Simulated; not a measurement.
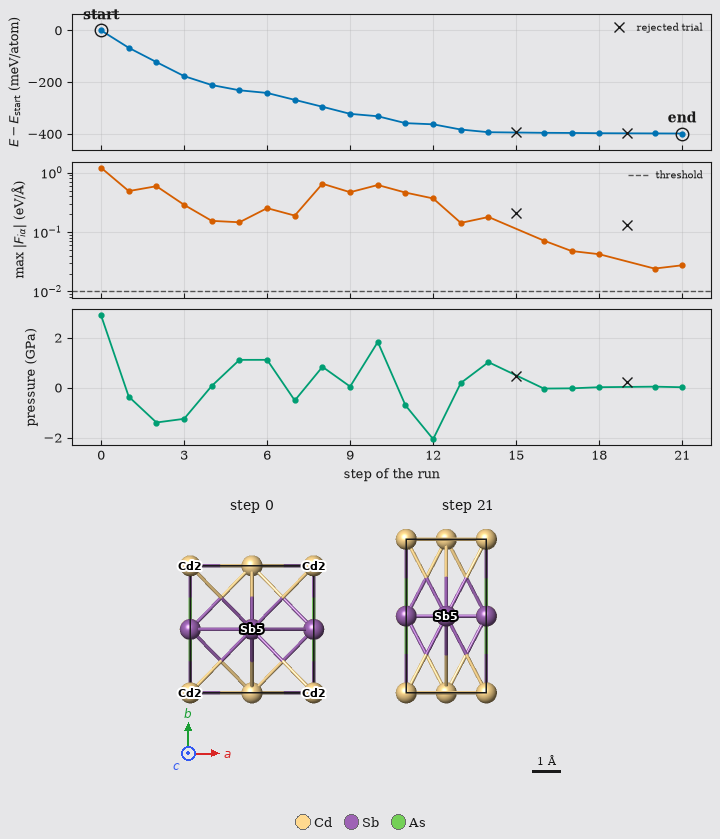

First and last geometry of a relaxation of crystalline Cd2Sb3As (built on the Er2CuSi3-44 type type), with the history of the run. The picture is a ball-and-stick view of the conventional cell (2 times the calculation's cell), seen along the c axis. Lengths and directions refer to the drawn axes.

Theory: DFT, PBEsol, plane waves, PAW. Set-up: plane-wave cutoff 420 eV; k-point mesh 6 × 6 × 6; occupations fermi dirac; smearing width 0.03 eV; no spin polarisation; cell and atoms relaxed; force threshold 0.01 eV/Å; at most 120 steps.

What do the curves and the structures tell?

Answer. The run was cut off at its time limit before the relaxation converged, so the last structure is only a point on the way. After 19 accepted moves (21 points after the start) the energy has fallen by 398 meV per atom. Largest force component: 1.2 eV/Å at the start, 0.028 eV/Å at the end. The pressure goes from 2.89 to 0.02 GPa. The line search rejected the trial steps at points 15, 19 of the run, counted from 0. The atom that moves furthest relative to the cell is a Cd atom (0.90 Å along +c). By element the largest moves are Cd 0.90 Å, Sb 0.82 Å, As 0.81 Å. The volume changes by −15.3 %, with a 4.569 → 2.964 Å (−35.1 %), b 4.702 → 5.684 Å (+20.9 %), c 16.019 → 17.310 Å (+8.1 %). Some distances before and after: Sb–Sb 4.569 → 2.964 Å, Cd–Cd 4.569 → 2.964 Å, As–As 4.569 → 2.964 Å, Cd–Cd 4.525 → 2.988 Å. Bond angles that change, for instance: Sb–As–Sb 125.6° → 168.8°, As–Sb–As 125.6° → 168.8°, Sb–Cd–Sb 84.3° → 124.9°. The space group stays Imm2 (No. 44). Cost: 9.3 min on 2 threads of Arm Neoverse V1, on a shared host, peak memory 0.65 GiB.

```json
{"step": "0", "E − E(0), meV/atom": "0.00", "largest force component, eV/Å": "1.2105", "pressure, GPa": "2.89", "volume, Å³/atom": "28.680", "note": ""}
{"step": "1", "E − E(0), meV/atom": "-67.07", "largest force component, eV/Å": "0.4903", "pressure, GPa": "-0.36", "volume, Å³/atom": "30.059", "note": ""}
{"step": "2", "E − E(0), meV/atom": "-122.18", "largest force component, eV/Å": "0.5924", "pressure, GPa": "-1.39", "volume, Å³/atom": "29.762", "note": ""}
{"step": "3", "E − E(0), meV/atom": "-176.34", "largest force component, eV/Å": "0.2879", "pressure, GPa": "-1.24", "volume, Å³/atom": "28.749", "note": ""}
{"step": "4", "E − E(0), meV/atom": "-210.90", "largest force component, eV/Å": "0.1545", "pressure, GPa": "0.07", "volume, Å³/atom": "27.454", "note": ""}
{"step": "5", "E − E(0), meV/atom": "-231.10", "largest force component, eV/Å": "0.1464", "pressure, GPa": "1.12", "volume, Å³/atom": "26.667", "note": ""}
{"step": "6", "E − E(0), meV/atom": "-241.39", "largest force component, eV/Å": "0.2530", "pressure, GPa": "1.12", "volume, Å³/atom": "26.352", "note": ""}
{"step": "7", "E − E(0), meV/atom": "-268.07", "largest force component, eV/Å": "0.1896", "pressure, GPa": "-0.51", "volume, Å³/atom": "26.557", "note": ""}
{"step": "8", "E − E(0), meV/atom": "-294.70", "largest force component, eV/Å": "0.6518", "pressure, GPa": "0.84", "volume, Å³/atom": "25.721", "note": ""}
{"step": "9", "E − E(0), meV/atom": "-322.07", "largest force component, eV/Å": "0.4693", "pressure, GPa": "0.05", "volume, Å³/atom": "25.941", "note": ""}
{"step": "10", "E − E(0), meV/atom": "-331.33", "largest force component, eV/Å": "0.6204", "pressure, GPa": "1.83", "volume, Å³/atom": "25.322", "note": ""}
{"step": "11", "E − E(0), meV/atom": "-357.95", "largest force component, eV/Å": "0.4629", "pressure, GPa": "-0.70", "volume, Å³/atom": "25.965", "note": ""}
{"step": "12", "E − E(0), meV/atom": "-362.45", "largest force component, eV/Å": "0.3686", "pressure, GPa": "-2.06", "volume, Å³/atom": "25.758", "note": ""}
{"step": "13", "E − E(0), meV/atom": "-382.64", "largest force component, eV/Å": "0.1429", "pressure, GPa": "0.19", "volume, Å³/atom": "24.552", "note": ""}
{"step": "14", "E − E(0), meV/atom": "-392.97", "largest force component, eV/Å": "0.1795", "pressure, GPa": "1.02", "volume, Å³/atom": "23.915", "note": ""}
{"step": "15", "E − E(0), meV/atom": "-392.47", "largest force component, eV/Å": "0.2089", "pressure, GPa": "0.47", "volume, Å³/atom": "24.173", "note": "rejected"}
{"step": "16", "E − E(0), meV/atom": "-395.25", "largest force component, eV/Å": "0.0719", "pressure, GPa": "-0.03", "volume, Å³/atom": "24.276", "note": ""}
{"step": "17", "E − E(0), meV/atom": "-395.80", "largest force component, eV/Å": "0.0480", "pressure, GPa": "-0.02", "volume, Å³/atom": "24.244", "note": ""}
{"step": "18", "E − E(0), meV/atom": "-396.82", "largest force component, eV/Å": "0.0424", "pressure, GPa": "0.02", "volume, Å³/atom": "24.208", "note": ""}
{"step": "19", "E − E(0), meV/atom": "-396.57", "largest force component, eV/Å": "0.1323", "pressure, GPa": "0.24", "volume, Å³/atom": "24.181", "note": "rejected"}
{"step": "20", "E − E(0), meV/atom": "-397.61", "largest force component, eV/Å": "0.0243", "pressure, GPa": "0.04", "volume, Å³/atom": "24.231", "note": ""}
{"step": "21", "E − E(0), meV/atom": "-397.99", "largest force component, eV/Å": "0.0276", "pressure, GPa": "0.02", "volume, Å³/atom": "24.304", "note": ""}
```
